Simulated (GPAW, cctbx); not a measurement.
# Mn₃PdN: does the functional change the density? PBE and LDA

Mn₃PdN, cubic, space group Pm3̄m (No. 221), with a = 3.939 Å. The same cell was run with PBE and LDA in GPAW, and the bars show how far three structure factors of the conventional cell lie from those by PBE. The geometry is the one relaxed with PBE. The run is spin-polarised and started ferromagnetic. Core electrons are frozen as in free atoms.

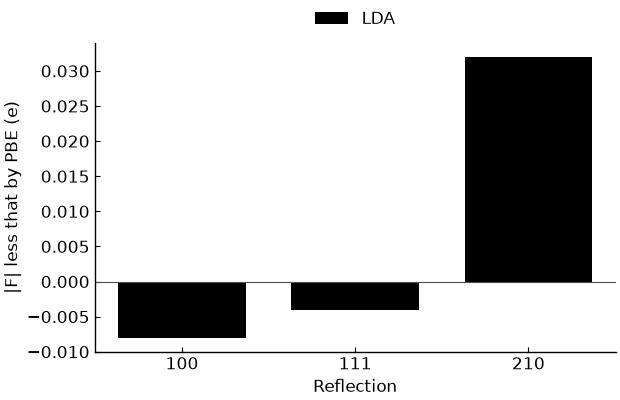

```
functional  F(100) (e)  F(111) (e)  F(210) (e)
       PBE      13.784      86.085      12.495
       LDA      13.776      86.081      12.527
```

The largest difference is 0.032 e, by LDA on 210. For comparison, bonding itself changes |F| of 210 by −0.269 e with PBE, so the choice of functional is a small correction to it. Whether Mn₃PdN takes this structure at room conditions isn't tested here.

Values given without a source come from calculations.

What the underlying runs cost (Mn3PdN), on shared hosts:

| program | run | level | atoms | k-mesh | cutoff | hardware | runs | wall time |
| --- | --- | --- | --- | --- | --- | --- | --- | --- |
| GPAW | SCF and density | PBE, spin-polarised | 5 | 6×6×6 | 550 eV | 4 MPI ranks of Intel Xeon Platinum 8581C at 2.10GHz (Emerald Rapids) | 1 | 27 s |
| cctbx | structure factors | – | – | – | – | 1 thread of Intel Xeon Platinum 8581C at 2.10GHz (Emerald Rapids) | 2 | 0.22 to 0.24 s each |
| GPAW | SCF and density | LDA, spin-polarised | 5 | 6×6×6 | 550 eV | 4 MPI ranks of Intel Xeon Platinum 8581C at 2.10GHz (Emerald Rapids) | 1 | 27 s |

Each time is that of one step. Some steps read the files of earlier runs, which need not all be listed here.
